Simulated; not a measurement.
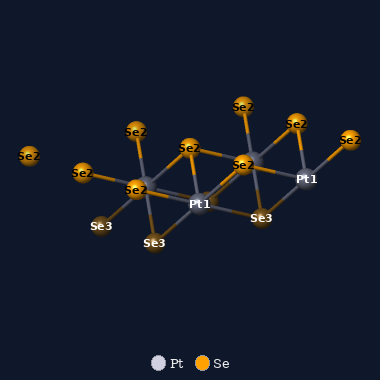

The system is H on a two-dimensional sheet of PtSe₂ of the 1T type (3 atoms of substrate and one adsorbate in a 1 × 1 cell); the picture shows it without the atoms that are moved over the map. H is moved over the surface cell; relaxed at each place: the height of the adsorbate's atoms; substrate rigid; the origin of the map has the adsorbate above Se2. Places are given modulo a cell vector. The map is drawn in real space over the plane of the surface. The scan uses a 6 × 6 grid; 10 points were computed and 26 follow by symmetry. Energies are in eV, from the lowest grid point. At some places the adsorbate sinks to or below the level of the top layer. The magnetic moment jumps between some neighbouring points. With one adsorbate in each 1 × 1 cell, its nearest image is 3.7 Å away, so neighbouring adsorbates interact. The calculation used an electronic-structure code, DFT PBE+D3(BJ), scalar-relativistic, plane waves, PAW. Settings: cutoff 420 eV, k-mesh 9×9×1, gaussian smearing 0.05 eV, spin-polarised.

Range: position of H4 along the first surface vector from 0.000 to 0.833; position of H4 along the second surface vector from 0.000 to 0.833.

What landscape does the calculation give?

The lowest grid point is at (1/6, 2/6) of the cell vectors [nearest 1 Se at 1.58 Å]. The same energy is found at (1/6, 5/6) of the cell vectors [nearest 1 Se at 1.58 Å]; (4/6, 5/6) of the cell vectors [nearest 1 Se at 1.58 Å]. The highest grid point, a place at or below the level of the top layer, (2/6, 4/6) of the cell vectors, lies 1.098 eV above the lowest. At the lowest point the adsorbate has 1 Se at 1.58 Å as nearest neighbours, at the highest 1 Se at 1.57 Å. Its relaxed height above the top atom is 1.16 Å at the lowest and −1.08 Å at the highest point.

```
second ↓, first →    0/6    1/6    2/6    3/6    4/6    5/6
              5/6  0.085  0.000  0.319  0.319  0.000  0.085
              4/6  0.169  0.319  1.098  0.319  0.169  0.190
              3/6  0.444  0.319  0.319  0.444  0.562  0.562
              2/6  0.169  0.000  0.169  0.562  0.679  0.562
              1/6  0.085  0.085  0.190  0.562  0.562  0.190
              0/6  0.156  0.085  0.169  0.444  0.169  0.085
```

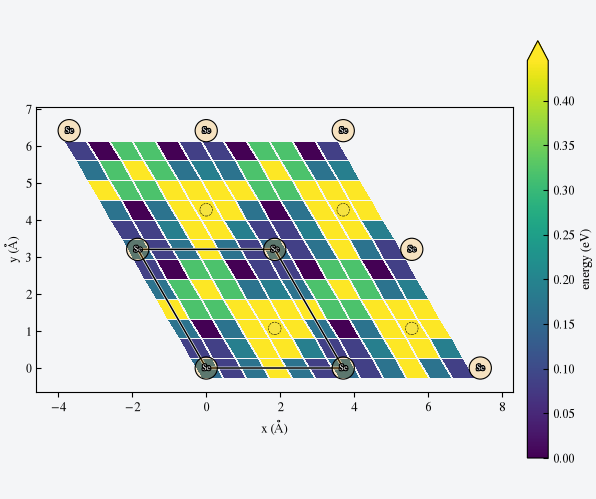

The picture shows one coloured cell a grid point, labelled circles for the atoms of the top layer and small ones for the second layer, the outline of one cell of the 2 × 2 shown, one colour for all values above the top of the scale.

Time for the 10 points that were run: 43 min on 1 thread of Arm Neoverse V2, on a shared host.

PAW datasets: the set soft_1.
